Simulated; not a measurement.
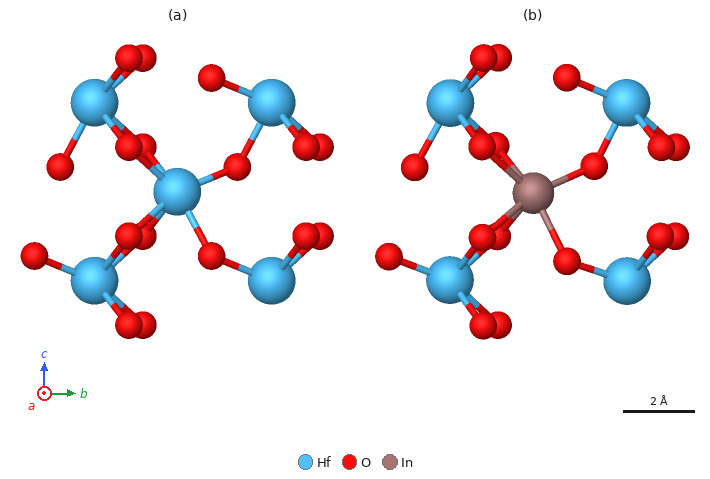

Left: perfect HfO2. Right: the same region with one point defect, after relaxing the atoms in a supercell of 96 sites. The picture is a ball-and-stick view of the atoms within 4.6 Å of one point, in a slice 3.4 Å thick across the line of sight, seen along the a axis.

Computed with DFT, PBEsol, PAW, plane waves. Set-up: plane-wave cutoff 420 eV; k-point mesh 1 × 1 × 1; mesh shifted by (0.25, 0.25, 0.25); no spin polarisation. Fermi-Dirac smearing of 0.01 eV. A uniform background neutralises the charged cell. The axes drawn are those of the host's conventional cell.

> What kind of defect was made?

A hafnium atom is replaced by indium.

The charge state of the cell is −1.

> What does the relaxation do around it?

In the host the Hf atom has 7 O at 2.04 to 2.24 Å; the In atom ends with 7 O at 2.08 to 2.36 Å. Of the host's atoms, an oxygen atom moves furthest from its site, by 0.15 Å. The In atom itself moves 0.05 Å from where it was put.

Limits of the set-up: the cell is charged, on a uniform background, and energies carry no finite-size correction.

Cost: the run behind this (96 atoms in its input, 3 SCF iterations) took 6.1 s on one NVIDIA GB200 GPU, with 8 threads of Arm Neoverse V2. Command: `dft run in.yaml --threads 8 --pin off --max-ram 118750MiB --runs-dir r --events-out ev --progress --plain --backend cuda --devices 0, --max-vram 170GiB`. The machine was shared, and the program was a development build.
